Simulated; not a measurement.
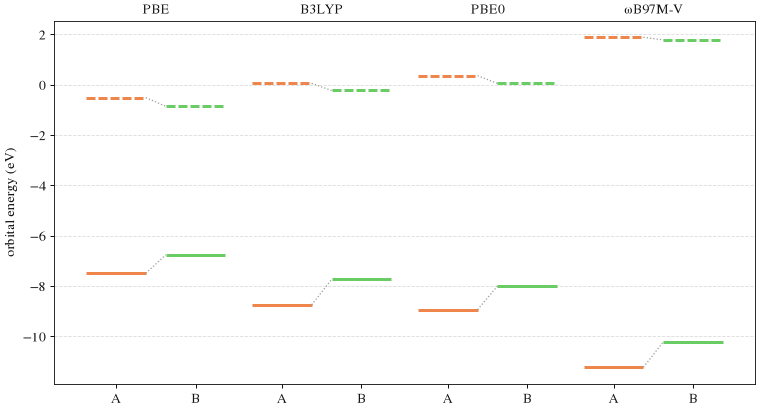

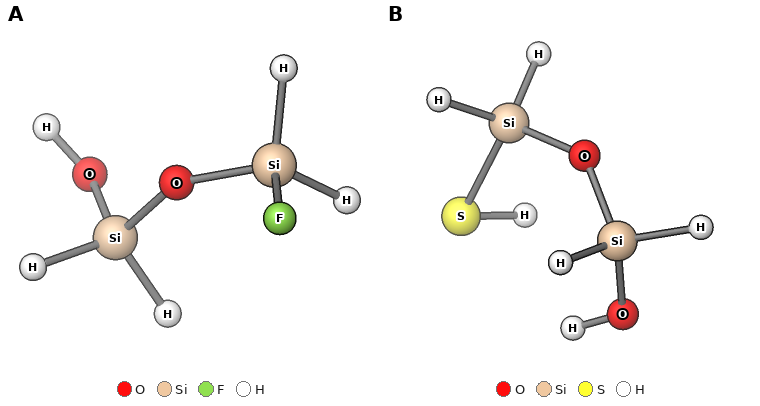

One change: A, Si₂H₅O₂F (SMILES O[SiH2]O[SiH2]F), becomes B, Si₂H₆SO₂ (SMILES O[SiH2]O[SiH2]S). F on Si is replaced by SH. HOMO (solid) and LUMO (dashed) computed in def2-TZVPP at PBE0-D4/def2-TZVP geometries, both minima by their frequencies, gas phase. Empty levels above zero depend strongly on the basis.

### What does the change do to HOMO and LUMO?

PBE: the HOMO rises by 0.73 eV, the LUMO falls by 0.35 eV, and the separation goes from 6.98 to 5.90 eV. B3LYP: the HOMO rises by 1.01 eV, the LUMO falls by 0.28 eV, and the separation goes from 8.80 to 7.51 eV. PBE0: the HOMO rises by 0.94 eV, the LUMO falls by 0.31 eV, and the separation goes from 9.30 to 8.05 eV. ωB97M-V: the HOMO rises by 1.01 eV, the LUMO falls by 0.10 eV, and the separation goes from 13.11 to 12.00 eV.

### Do the functionals agree on the effect?

They agree on the direction for both levels; the HOMO shift lies between 0.73 and 1.01 eV and the LUMO shift between −0.35 and −0.10 eV, while the separations themselves differ by up to 6.1 eV between functionals.

Note: one conformer of each flexible molecule.
